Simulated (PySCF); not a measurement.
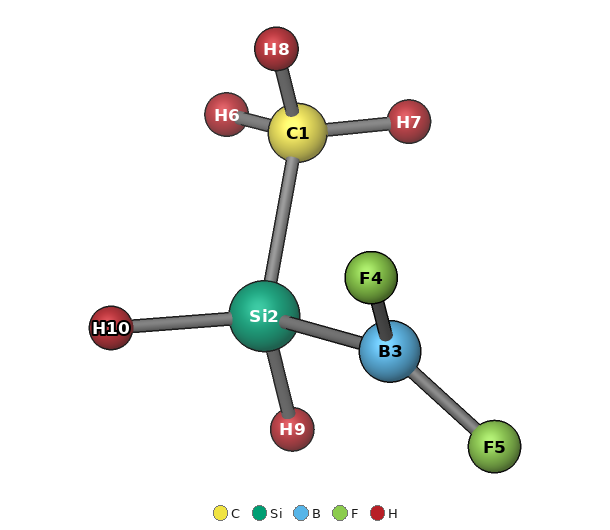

The computed structure is the end point of a PBE0-D3(BJ)/def2-SVP optimisation. No frequency run is at hand to confirm it as a minimum. Properties computed with B3LYP/pcJ-1 indirect spin-spin coupling, non-relativistic, gas phase (PySCF 2.14.0). Isotopes: 11B, 13C, 19F, 1H, 29Si.

Give the spin–spin coupling constants of these pairs, with the number of bonds between them: B3/F4, Si2/F5, Si2/F4, B3/H7, F5/H9.

| pair | bonds apart | J (Hz) |
| --- | --- | --- |
| B3, F4 | 1 | −214.5 |
| Si2, F5 | 2 | −70.2 |
| Si2, F4 | 2 | −71.5 |
| B3, H7 | 3 | 0.5 |
| F5, H9 | 3 | −6.0 |

Density functionals are unreliable for couplings to fluorine, so those rows may be far off.

The B3LYP/pcJ-1 indirect spin-spin coupling run behind this (10 atoms in its input) took 40 s of wall time on one thread of Arm Neoverse N1, with a peak memory of 0.78 GiB. The host was shared, so the time is rough.
